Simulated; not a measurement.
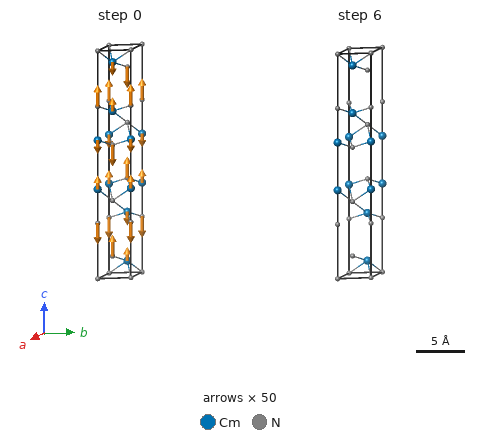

The structure of crystalline Cm2N3 (built on the Bi2Te3 type) before (left) and after (right) a relaxation, at one scale. The orange arrows give the displacements (the part carried along by the change of the cell is left out), 50 times their true length.

Style: ball-and-stick. Shown: the conventional cell (3 times the calculation's cell), slightly off an axis. Lengths and directions refer to the drawn axes.

Case: volume × 0.960.

These are results of DFT PBE, scalar-relativistic, plane waves, PAW, not measurements.

Input
```yaml
crystal:
  lattice:
    - [1.7766844416, 1.0257692406, 8.1384860149]
    - [-1.7766844416, 1.0257692406, 8.1384860149]
    - [0.0, -2.0515384813, 8.1384860149]
  atoms:
    - { symbol: Cm, position: [0.3925955036, 0.3925955036, 0.3925955036], spin: 6.05 }
    - { symbol: Cm, position: [0.6074044964, 0.6074044964, 0.6074044964], spin: 6.05 }
    - { symbol: "N", position: [0.0, 0.0, 0.0] }
    - { symbol: "N", position: [0.2437330752, 0.2437330752, 0.2437330752] }
    - { symbol: "N", position: [0.7562669248, 0.7562669248, 0.7562669248] }
basis:
  ecutwfc: 420
  ecutrho_ratio: 4
kpoints:
  mp_grid: { grid: [10, 10, 10] }
hamiltonian:
  xc: pbe
scf:
  occupations: { method: gaussian, width: 0.05 }
output:
  forces: true
  stress: true
  eigenvalues: true
  populations: true
magnetization:
  spin_polarized: true
relax:
  f_tol: 0.01
  max_steps: 40
  cell: { stress_tol: 0.1, fix: [volume] }
```

> Summarise the run.

Over 4 accepted moves (6 points after the start) the energy falls by 2.7 meV per atom. Largest force component: 0.16 eV/Å at the start, 0.00017 eV/Å at the end. Pressure: 2.13 GPa at the start and −0.16 GPa at the end. The line search rejected the trial step at point 4 of the run. At 1 point the geometry stayed and the basis and grid were re-selected for the new cell (energy shift of 0.1 meV per atom at most each time). The largest moves relative to the cell, 0.046 Å, are those of N4 and N5. N4 goes along −c. By element the largest moves are N 0.046 Å, Cm 0.030 Å. The drawn cell changes at constant volume: a = b 3.553 → 3.578 Å (+0.7 %), c 24.415 → 24.075 Å (−1.4 %). Among the contacts that change: Cm1–N3 2.510 → 2.528 Å, Cm1–N5 2.181 → 2.197 Å. The space group stays R-3m (No. 166). The run may lie on a higher electronic state than the lowest, so the end point isn't shown to be the ground-state structure. The run took about 12 core-minutes on a shared host.
